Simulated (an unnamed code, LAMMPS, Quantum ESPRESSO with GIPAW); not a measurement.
# NMR parameters of a model of aluminosilicate glass, Si4Al4Sr2O16

Wanted: shifts and quadrupolar couplings for each kind of site, and the spectra that follow. The system is an aluminosilicate glass of 26 atoms, Si4Al4Sr2O16.

## Step 1: Making the glass

A glass has no crystal structure to start from, so one is made by melting and cooling.

4 SiO2, 2 Al2O3 and 2 SrO are placed at random in a cube, melted at 3500 K and cooled at 20 K/ps under a pair potential with partial charges, then annealed from 600 K and put through a short minimisation. The parameters are a working set for making starting structures, not a validated force field for this composition.

File glass.data:

```
glass

26 atoms
4 atom types

0 7.1661 xlo xhi
0 7.1661 ylo yhi
0 7.1661 zlo zhi

Masses

1 28.085 # Si
2 26.982 # Al
3 87.620 # Sr
4 15.999 # O

Atoms # charge

1 1 2.4000 2.9604 1.0855 2.6064
2 1 2.4000 4.6787 5.9979 4.8963
3 1 2.4000 0.7674 5.2969 3.8067
4 1 2.4000 5.6671 1.8706 3.4782
5 2 1.8000 3.6663 3.3700 0.8886
6 2 1.8000 1.9294 2.8093 2.3337
7 2 1.8000 2.7816 0.0052 5.3446
8 2 1.8000 5.6981 1.7467 5.3823
9 3 1.2000 3.7952 5.9401 1.9643
10 3 1.2000 0.0611 4.0588 5.9465
11 4 -1.2000 5.7881 0.0418 6.4827
12 4 -1.2000 2.5023 5.0490 6.6226
13 4 -1.2000 1.3723 2.7202 5.7850
14 4 -1.2000 3.8357 2.9396 6.1133
15 4 -1.2000 6.2460 7.0713 1.4602
16 4 -1.2000 1.0675 6.7027 0.3518
17 4 -1.2000 6.3272 2.6430 0.5135
18 4 -1.2000 6.3898 6.6206 4.2793
19 4 -1.2000 0.9696 1.6829 0.6762
20 4 -1.2000 4.0303 0.6385 6.8470
21 4 -1.2000 3.8368 4.2464 4.6470
22 4 -1.2000 5.8744 5.4728 0.0734
23 4 -1.2000 6.7543 3.6305 3.7439
24 4 -1.2000 1.1398 0.8675 2.3490
25 4 -1.2000 4.0615 0.0039 3.5482
26 4 -1.2000 1.7796 1.6671 3.9183
```

File in.glass:

```
units metal
atom_style charge
boundary p p p
read_data glass.data
pair_style hybrid/overlay coul/dsf 0.25 8.0 pedone 5.5
pair_coeff * * coul/dsf
pair_coeff 1 1 pedone 0 1 1 20 # Si-Si
pair_coeff 1 2 pedone 0 1 1 20 # Si-Al
pair_coeff 1 3 pedone 0 1 1 20 # Si-Sr
pair_coeff 1 4 pedone 0.340554 2.0067 2.1 1 # Si-O
pair_coeff 2 2 pedone 0 1 1 20 # Al-Al
pair_coeff 2 3 pedone 0 1 1 20 # Al-Sr
pair_coeff 2 4 pedone 0.361581 1.900442 2.164818 0.9 # Al-O
pair_coeff 3 3 pedone 0 1 1 20 # Sr-Sr
pair_coeff 3 4 pedone 0.019623 1.886 3.32833 3 # Sr-O
pair_coeff 4 4 pedone 0.042395 1.379316 3.618701 22 # O-O
neigh_modify every 1 delay 0 check yes one 4000
minimize 1e-6 1e-6 300 3000
reset_timestep 0
timestep 0.001
velocity all create 3500 150 mom yes rot yes
thermo_style custom step temp pe press vol density
thermo 5000
fix 1 all nvt temp 3500 3500 0.1
run 20000
unfix 1
timestep 0.002
thermo 6666
dump 1 all custom 16000 quench.dump id type xs ys zs
dump_modify 1 sort id
fix 2 all nvt temp 3500 300 0.1
run 80000
unfix 2
undump 1
thermo 2500
fix 3 all npt temp 600 300 0.1 iso 1.0 1.0 1.0
run 15000
unfix 3
fix 4 all box/relax iso 0.0
minimize 1e-10 1e-8 2000 20000
write_dump all custom final.dump id type xs ys zs modify sort id
```

The run is started by

```console
$ lmp -in in.glass -log none -nocite
```

Numbers of over 12 decimals in the logs are rounded to 6 here.

The program printed:

```text
LAMMPS
  orthogonal box = (0 0 0) to (7.1661 7.1661 7.1661)
  26 atoms
   Step          Temp          E_pair         E_mol          TotEng         Press
         0   0             -179.30846      0             -179.30846      206172.31
        70   0             -372.59506      0             -372.59506     -51479.597
Minimization stats:
  Stopping criterion = linesearch alpha is zero
  Energy initial, next-to-last, final =
     -179.308455605327  -372.595064875766  -372.595064875766
   Step          Temp          PotEng         Press          Volume        Density
         0   3500          -372.59506     -18651.69       368.00066      2.9397443
      5000   3506.3045     -364.81704     -5323.8192      368.00066      2.9397443
     10000   3010.9966     -364.34356     -55607.774      368.00066      2.9397443
     15000   2944.7554     -359.11594     -12550.425      368.00066      2.9397443
     20000   4335.9688     -363.67841     -18155.64       368.00066      2.9397443
   Step          Temp          PotEng         Press          Volume        Density
     20000   4335.9688     -363.67841     -18155.64       368.00066      2.9397443
     26664   3841.8931     -362.82883      23055.196      368.00066      2.9397443
     33330   3111.5349     -363.58546     -1463.5981      368.00066      2.9397443
     39996   1768.0835     -364.80521     -19702.038      368.00066      2.9397443
     46662   2064.7259     -367.48882     -25649.479      368.00066      2.9397443
     53328   1492.0414     -370.6859      -26509.828      368.00066      2.9397443
     59994   2034.2741     -370.28887     -3736.2083      368.00066      2.9397443
     66660   1514.503      -369.51155     -54035.148      368.00066      2.9397443
     73326   1482.8985     -371.06082     -6373.2977      368.00066      2.9397443
     79992   1128.321      -373.2488      -54376.89       368.00066      2.9397443
     86658   706.95355     -373.48946     -72245.231      368.00066      2.9397443
     93324   874.13409     -375.08004     -52736.63       368.00066      2.9397443
     99990   271.4956      -375.33972     -52865.208      368.00066      2.9397443
    100000   305.39129     -375.39826     -49801.173      368.00066      2.9397443
   Step          Temp          PotEng         Press          Volume        Density
    100000   305.39129     -375.39826     -49801.173      368.00066      2.9397443
    102500   656.55959     -374.71084      28163.768      339.12987      3.1900104
    105000   451.26708     -375.87696      23285.174      337.62515      3.2042276
    107500   366.48346     -375.29365     -8786.0154      343.15172      3.1526225
    110000   427.6888      -375.56974     -24824.229      342.8524       3.1553748
    112500   249.22458     -375.34895     -40402.187      351.95099      3.0738025
    115000   275.06396     -376.04041      9942.6076      338.37947      3.1970847
WARNING: Energy due to 1 extra global DOFs will be included in minimizer energies
   Step          Temp          PotEng         Press          Volume        Density
    115000   275.06396     -376.04041      9942.6076      338.37947      3.1970847
    115012   275.06396     -376.04658      7547.7741      338.87863      3.1923754
Minimization stats:
  Stopping criterion = linesearch alpha is zero
  Energy initial, next-to-last, final =
     -376.040413473182  -376.046581073429  -376.046581073429
```

## Step 2: Relaxing the model

NMR parameters follow bond lengths and angles closely, so the start is relaxed by DFT first. Cell and atoms are free.

This step: DFT, PBE, plane waves, PAW, scalar-relativistic, relaxation; PAW set soft_1 (unnamed code).

File input.yaml:

```yaml
crystal:
  lattice:
    - [6.9718504511, 0.0, 0.0]
    - [0.0, 6.9718504511, 0.0]
    - [0.0, 0.0, 6.9718504511]
  atoms:
    - { symbol: Si, position: [0.703188, 0.725983, 0.872449] }
    - { symbol: Si, position: [0.679778, 0.587282, 0.433569] }
    - { symbol: Si, position: [0.278559, 0.048139, 0.606745] }
    - { symbol: Si, position: [0.703158, 0.150709, 0.53471] }
    - { symbol: Al, position: [0.970335, 0.473927, 0.139234] }
    - { symbol: Al, position: [0.348816, 0.725454, 0.134785] }
    - { symbol: Al, position: [0.986016, 0.107118, 0.895085] }
    - { symbol: Al, position: [0.031879, 0.048543, 0.277552] }
    - { symbol: Sr, position: [0.477251, 0.194523, 0.069359] }
    - { symbol: Sr, position: [0.127645, 0.511891, 0.647908] }
    - { symbol: O, position: [0.198399, 0.915129, 0.169078] }
    - { symbol: O, position: [0.702272, 0.674065, 0.642035] }
    - { symbol: O, position: [0.503474, 0.059368, 0.594146] }
    - { symbol: O, position: [0.501158, 0.790097, 0.949747] }
    - { symbol: O, position: [0.851203, 0.895087, 0.921144] }
    - { symbol: O, position: [0.644544, 0.352248, 0.423622] }
    - { symbol: O, position: [0.203286, 0.538087, 0.061357] }
    - { symbol: O, position: [0.891982, 0.576499, 0.349918] }
    - { symbol: O, position: [0.811205, 0.037559, 0.374806] }
    - { symbol: O, position: [0.770537, 0.534888, 0.980847] }
    - { symbol: O, position: [0.842142, 0.212785, 0.710068] }
    - { symbol: O, position: [0.210467, 0.147911, 0.809353] }
    - { symbol: O, position: [0.965205, 0.233927, 0.106358] }
    - { symbol: O, position: [0.196527, 0.186426, 0.430634] }
    - { symbol: O, position: [0.189058, 0.853937, 0.580298] }
    - { symbol: O, position: [0.506058, 0.677849, 0.315131] }
  symmetry: { detect: false }
kpoints:
  mp_grid: { grid: [2, 2, 2] }
scf:
  occupations: { method: fermi_dirac, width: 0.05 }
hamiltonian:
  xc: pbe
  pseudopotentials: { kind: paw, paw: { folder: soft_1 } }
output:
  forces: true
  stress: true
relax:
  f_tol: 0.04
  max_steps: 160
  escape_saddle: false
  cell: { stress_tol: 0.4, fix: [] }
```

The run is started by

```console
$ dft run input.yaml --threads 4 --pin off --max-ram 14336MiB --backend cpu --events-out ev --progress --plain --runs-dir out
```

The program printed:

```text
Engine: dft, aarch64-unknown-linux-gnu
Pseudopotentials: kind: paw
Pseudopotential: Si, paw, valence charge 4, recommended cutoff 420 eV (normal), soft_1/Si.paw
Pseudopotential: Al, paw, valence charge 3, recommended cutoff 420 eV (normal), soft_1/Al.paw
Pseudopotential: Sr, paw, valence charge 10, recommended cutoff 420 eV (normal), soft_1/Sr.paw
Pseudopotential: O, paw, valence charge 6, recommended cutoff 420 eV (normal), soft_1/O.paw
Functional definition: PBE
  parameter kappa = 0.804
  parameter beta = 0.066725
  exchange = pbe_x(kappa = kappa, mu = beta*pi^2/3)
  correlation = pbe_c(beta = beta)
Crystal: 26 atoms, lattice volume = 338.879 Å³
Basis set: ecut = 420 eV, 6619 PW (Γ), exchange–correlation on 96×96×96 points (8 copies of the dense FFT grid, shifted against one another)
Bands: 98, of which v1, the nominal top of the filled ones, is band 72 counted from 1 (71 counted from 0)
Symmetry: 1 space group operations
k-points: 8
Non-local potential: Si, projectors of the file, l = 0: 2, l = 1: 2, l = 2: 1
Non-local potential: Al, projectors of the file, l = 0: 2, l = 1: 2, l = 2: 1
Non-local potential: Sr, projectors of the file, l = 0: 3, l = 1: 2, l = 2: 2
Non-local potential: O, projectors of the file, l = 0: 2, l = 1: 2, l = 2: 1
PAW form: soft (Blöchl's): semilocal exchange-correlation on the pseudo side does not see the compensation charge
PAW one-centre angular grid: Si, 110 points (default); XC on 64 Gauss nodes
PAW one-centre angular grid: Al, 110 points (default); XC on 64 Gauss nodes
PAW one-centre angular grid: Sr, 110 points (default); XC on 64 Gauss nodes
PAW one-centre angular grid: O, 110 points (default); XC on 64 Gauss nodes
Initial density: superposition of atomic densities (chi_scale 0.1, normalization cell, long waves kept (reshape's long-wave potential 0.25 eV rms))
Initial wavefunctions: pseudopotential atomic-orbital guess
Functional: x = pbe(κ = 0.804, μ = 0.219515), c = pbe(β = 0.066725)
SCF iter   1: F=—  HF=-20905.017967 eV  |F-HF|=—  |Δ(HF+E_count)|=         —  Δρ=1.06e-1  dr2=3.99e1  ethr=3.10e-3  ⟨swp⟩=8.4  Hψ=4332  notcnv=0  defer=58
preconditioner: auto → Resta (q_TF=auto, 2.366 Å⁻¹)  ε∞=3.3  [insulator: Δε(μ)=4.363 eV  Ē_g=15.702 eV  σ=0.050 eV  W_gap=1.00  n_scr=80 (ndim 8)  ℏωp=23.9 eV  f_vac=0.000  D(μ)=0.00/eV (n_scr^D=0)  ε∞_Penn≈3.3]
SCF iter   2: F=—  HF=-20894.844405 eV  |F-HF|=—  |Δ(HF+E_count)|=    1.02e1  Δρ=4.22e-2  dr2=4.97e0  ethr=3.10e-3  ⟨swp⟩=3.0  Hψ=1570  notcnv=0  defer=155
SCF iter   3: F=—  HF=-20893.805074 eV  |F-HF|=—  |Δ(HF+E_count)|=    1.04e0  Δρ=1.91e-2  dr2=1.47e0  ethr=3.10e-3  ⟨swp⟩=3.0  Hψ=989  notcnv=0  defer=161
SCF iter   4: F=—  HF=-20893.587308 eV  |F-HF|=—  |Δ(HF+E_count)|=   2.18e-1  Δρ=5.84e-3  dr2=9.28e-2  ethr=1.02e-3  ⟨swp⟩=4.0  Hψ=1308  notcnv=0  defer=161
SCF iter   5: F=—  HF=-20893.598459 eV  |F-HF|=—  |Δ(HF+E_count)|=   1.12e-2  Δρ=3.29e-3  dr2=3.05e-2  ethr=6.45e-5  ⟨swp⟩=2.8  Hψ=1419  notcnv=0  defer=158
SCF iter   6: F=—  HF=-20893.599582 eV  |F-HF|=—  |Δ(HF+E_count)|=   1.12e-3  Δρ=7.93e-4  dr2=2.36e-3  ethr=2.12e-5  ⟨swp⟩=2.0  Hψ=1129  notcnv=0  defer=158
SCF iter   7: F=—  HF=-20893.601132 eV  |F-HF|=—  |Δ(HF+E_count)|=   1.55e-3  Δρ=4.83e-4  dr2=6.78e-4  ethr=1.64e-6  ⟨swp⟩=2.0  Hψ=1199  notcnv=0  defer=158
SCF iter   8: F=—  HF=-20893.601307 eV  |F-HF|=—  |Δ(HF+E_count)|=   1.75e-4  Δρ=9.24e-5  dr2=3.62e-5  ethr=4.71e-7  ⟨swp⟩=2.0  Hψ=1192  notcnv=0  defer=158
SCF iter   9: F=—  HF=-20893.601498 eV  |F-HF|=—  |Δ(HF+E_count)|=   1.91e-4  Δρ=4.00e-5  dr2=6.47e-6  ethr=2.51e-8  ⟨swp⟩=2.0  Hψ=1159  notcnv=0  defer=158
SCF iter  10: F=—  HF=-20893.601505 eV  |F-HF|=—  |Δ(HF+E_count)|=   7.65e-6  Δρ=3.38e-5  dr2=3.10e-6  ethr=4.49e-9  ⟨swp⟩=2.0  Hψ=1186  notcnv=0  defer=158
[...]
SCF converged after 5 iterations
Free energy (F): -20896.257799 eV
Harris-Foulkes:  -20896.257799 eV  (|F-HF|=3.66e-9)
Internal energy: -20896.257799 eV  (E = F + TS)
E sigma→0 (E₀):  -20896.257799 eV
Fermi energy:    6.585474 eV
--- Per-component energies (eV) ---
  E_band       = -503.494317
  E_kinetic    = 3483.414924
  E_local      = -8472.862668  (includes V_loc(G=0)·N_el)
  E_nonlocal   = 1429.404070
  E_hartree    = 2985.265118
  E_xc         = -1888.877889
  E_vxc        = -2101.692457  (∫ρ·V_xc dr)
  E_paw        = -11919.175227  (= ΣΔE_a)
  E_vpaw       = -812.301377  (= ΣTr[D̂ρ^β])
  E_aug_tail   = 0.012784  (compensation charges beyond the density's cutoff)
  E_ewald      = -6513.438911
  E_smearing   = -0.000000  (= −TS)
  E_closure    = -0.000000  (closes the sum)
  Σ components = -20896.257799   (vs F -20896.257799, Δ=0.00e0)
--- Forces (eV/Å), atoms counted from 1 ---
  atom   1  Si    -0.00458746     0.00556116    -0.00450782
  atom   2  Si    -0.00306087     0.00229951    -0.00060035
  atom   3  Si    -0.01299242    -0.00439968    -0.00113854
  atom   4  Si    -0.00326529    -0.00275084    -0.00016934
  atom   5  Al    -0.00368476    -0.00068187    -0.00095236
  atom   6  Al     0.00614893     0.00816015    -0.00015827
  atom   7  Al     0.01892973    -0.00322668    -0.00497540
  atom   8  Al     0.01392954    -0.00944056     0.00685970
  atom   9  Sr    -0.00946772    -0.01172204    -0.00510150
  atom  10  Sr    -0.00604411     0.00291167    -0.00253481
  atom  11  O     -0.00229960     0.00493372    -0.00491112
  atom  12  O     -0.00279122     0.00176241     0.00261245
  atom  13  O      0.00277323    -0.00022306     0.00302043
  atom  14  O      0.00250061    -0.00725860    -0.00119814
[...]
atom  22  O      0.00799029     0.01257922     0.00443296
  atom  23  O     -0.00620744     0.00655980    -0.00086673
  atom  24  O      0.00074979     0.00564547     0.00110951
  atom  25  O     -0.00350337    -0.00375522     0.00176901
  atom  26  O     -0.00210387    -0.00319708     0.00021353
  max |Σ_I F_I| component: 1.95e-5 eV/Å
--- Stress (GPa, compression-positive) ---
        0.029085      -0.075667      -0.173071
       -0.075675       0.078265      -0.028656
       -0.173072      -0.028648       0.198318
  P = ⅓ Tr σ = 0.1019 GPa (1.019 kbar)
--- Relaxed structure (13 steps of the walk, 12 accepted, 1 SCFs on fresh bases) ---
  F+E_penalty+E_count = -20896.25779932 eV   max|allowed force component| = 1.893e-2 eV/Å   (the final SCF, on the basis selected at the relaxed cell)
  cell:  # Å, volume = 340.9152 Å³
    - [6.875546, -0.121670, -0.225086]
    - [-0.121670, 6.984053, -0.045093]
    - [-0.225086, -0.045093, 7.109468]
  atoms:
    - { symbol: Si, position: [0.693269, 0.707395, 0.859658] }
    - { symbol: Si, position: [0.682286, 0.567642, 0.418045] }
    - { symbol: Si, position: [0.293495, 0.075322, 0.619154] }
    - { symbol: Si, position: [0.721306, 0.149449, 0.541380] }
    - { symbol: Al, position: [0.952294, 0.467342, 0.122770] }
    - { symbol: Al, position: [0.342000, 0.738082, 0.109577] }
    - { symbol: Al, position: [0.988860, 0.092549, 0.896733] }
    - { symbol: Al, position: [0.058560, 0.036624, 0.325571] }
    - { symbol: Sr, position: [0.403379, 0.266805, 0.130103] }
    - { symbol: Sr, position: [0.120916, 0.555616, 0.653217] }
    - { symbol: O, position: [0.224235, 0.944381, 0.166401] }
    - { symbol: O, position: [0.702495, 0.645130, 0.634522] }
    - { symbol: O, position: [0.528288, 0.050855, 0.627356] }
    - { symbol: O, position: [0.474817, 0.766503, 0.905274] }
    - { symbol: O, position: [0.869284, 0.867180, 0.898565] }
    - { symbol: O, position: [0.631224, 0.332844, 0.420286] }
    - { symbol: O, position: [0.177231, 0.544542, 0.038083] }
    - { symbol: O, position: [0.904363, 0.575064, 0.343486] }
    - { symbol: O, position: [0.814399, 0.00979087, 0.392351] }
    - { symbol: O, position: [0.743291, 0.512855, 0.977734] }
    - { symbol: O, position: [0.871985, 0.229334, 0.712205] }
    - { symbol: O, position: [0.234347, 0.149521, 0.827043] }
    - { symbol: O, position: [0.980460, 0.213544, 0.120495] }
    - { symbol: O, position: [0.216837, 0.231065, 0.455125] }
    - { symbol: O, position: [0.165620, 0.886690, 0.543245] }
    - { symbol: O, position: [0.498899, 0.643307, 0.291558] }
```

Elapsed: 98 s, on 4 threads of Arm Neoverse N1, shared host; peak memory 1 GiB.

Step by step:

```
step  energy less that of the first step (eV)  largest force component (eV/Å)  pressure (GPa)  volume (Å³)
   1                                   0.0000                          4.6148            8.45       338.88
   2                                  -1.3795                          1.9788            4.90       342.06
   3                                  -2.1337                          0.8385            0.00       347.95
   4                                  -2.2803                          0.3498           -0.05       348.13
   5                                  -2.4296                          0.4970            0.39       342.95
   6                                  -2.4722                          0.4595           -0.16       344.57
   7                                  -2.5683                          0.7457            0.42       341.47
   8                                  -2.5927                          0.5463           -0.27       343.82
   9                                  -2.6209                          0.1651           -0.02       341.76
  10                                  -2.6212                          0.1106           -0.07       340.17
  11                                  -2.6280                          0.1152            0.05       341.20
  12                                  -2.6307                          0.0819            0.00       341.16
  13                                  -2.6320                          0.0192           -0.01       340.92
 14*                                  -2.6563                          0.0189            0.10       340.92
```

Relaxation steps marked * repeat the geometry before them on a plane-wave basis chosen anew for their cell, so energy and pressure can jump there. Relaxation step 10 was tried and not accepted.

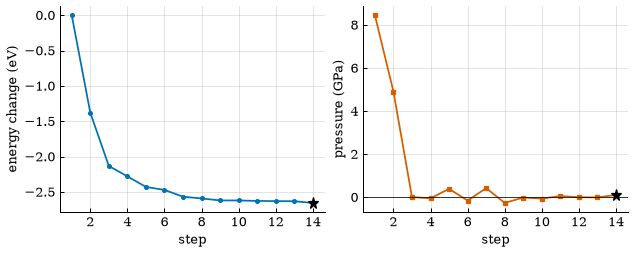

Energy and pressure along the relaxation. Stars mark steps on a basis chosen anew.

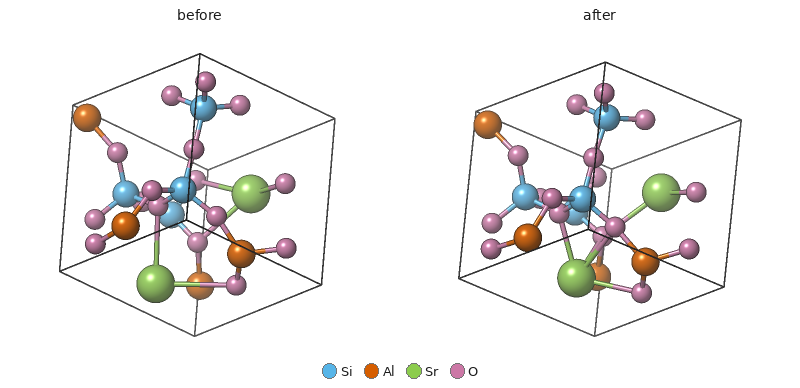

The structure before and after the relaxation, drawn at the same scale.

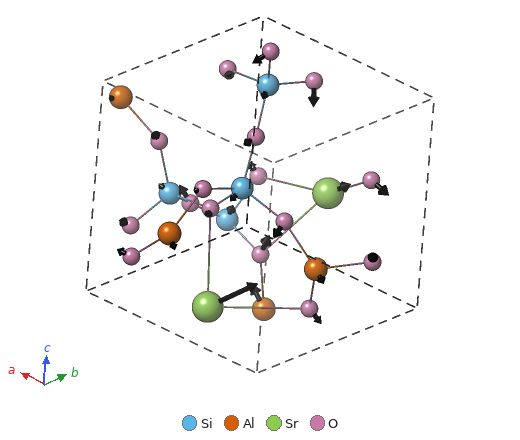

Displacements in the relaxation, exaggerated, measured against the changing cell; the longest in the cell stands for 0.86 Å.

```
     cell as run  before  after  change
           a (Å)   6.972  6.880  -1.3 %
           b (Å)   6.972  6.985  +0.2 %
           c (Å)   6.972  7.113  +2.0 %
           α (°)   90.00  90.70  +0.8 %
           β (°)   90.00  93.68  +4.1 %
           γ (°)   90.00  92.00  +2.2 %
volume (Å³/atom)   13.03  13.11  +0.6 %
```

The atoms that moved most (Å, as changes of fractional coordinates times the final cell):

```
atom      dx      dy      dz  length
 Sr9  -0.530   0.511   0.445   0.861
 Al8   0.174  -0.089   0.336   0.389
 O14  -0.168  -0.160  -0.309   0.386
 O25  -0.157   0.233  -0.260   0.383
 O24   0.129   0.308   0.168   0.374
Sr10  -0.053   0.306   0.037   0.313
 O26  -0.040  -0.239  -0.164   0.293
 O13   0.164  -0.064   0.231   0.290
```

The relaxed structure:

```
Si Al Sr O
1.0
     6.87555   -0.12167   -0.22509
    -0.12167    6.98405   -0.04509
    -0.22509   -0.04509    7.10947
Si Al Sr O
4 4 2 16
Direct
  0.69327 0.70740 0.85966
  0.68229 0.56764 0.41805
  0.29349 0.07532 0.61915
  0.72131 0.14945 0.54138
  0.95229 0.46734 0.12277
  0.34200 0.73808 0.10958
  0.98886 0.09255 0.89673
  0.05856 0.03662 0.32557
  0.40338 0.26681 0.13010
  0.12092 0.55562 0.65322
  0.22423 0.94438 0.16640
  0.70249 0.64513 0.63452
  0.52829 0.05086 0.62736
  0.47482 0.76650 0.90527
  0.86928 0.86718 0.89857
  0.63122 0.33284 0.42029
  0.17723 0.54454 0.03808
  0.90436 0.57506 0.34349
  0.81440 0.00979 0.39235
  0.74329 0.51285 0.97773
  0.87199 0.22933 0.71221
  0.23435 0.14952 0.82704
  0.98046 0.21354 0.12049
  0.21684 0.23106 0.45512
  0.16562 0.88669 0.54324
  0.49890 0.64331 0.29156
```

(Part 1 of 3 ends here.)

[Banner, clock, file and message-heading lines were taken out of the pw.x and gipaw.x logs.]

[Logs are printed without paths, hosts, clocks, repeated set-up lines and the standing remarks that a program may print on its own settings, such as how far it seeks lower states.]

[Hosts, paths, dates, database ids (printed as entryN), source tags and the programs' standing remarks are cut or masked in the printed files.]

[Where a shifted k mesh is named, it is that of the shielding runs; field gradients and relaxations by the unnamed code can have run on the unshifted mesh.]

[This study's Quantum ESPRESSO runs used a patched development version (8.0dev).]
